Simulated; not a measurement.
# C on the Al(111) surface

C atoms on one face of an Al(111) slab of four planes, one for every four atoms of the outermost plane. The atoms were relaxed with PBE. Deeper planes are drawn paler.

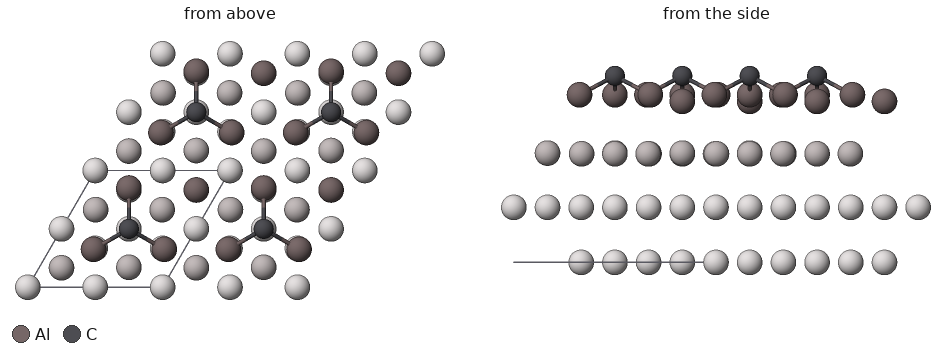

Each C sits in a hollow between three atoms, 0.87 Å above the outermost plane of Al, with C–Al distances of 1.91 Å. No atom of the second plane lies below it, which makes it the fcc hollow. Whether another site would be lower in energy isn't told by this run.

Measured cost: 25 s on 2 threads of Intel Xeon 6975P-C (Granite Rapids), shared host (relaxation of atoms and DOS, PBE, Al16C, 17 atoms, k-mesh 6×6×1, cutoff 420 eV).
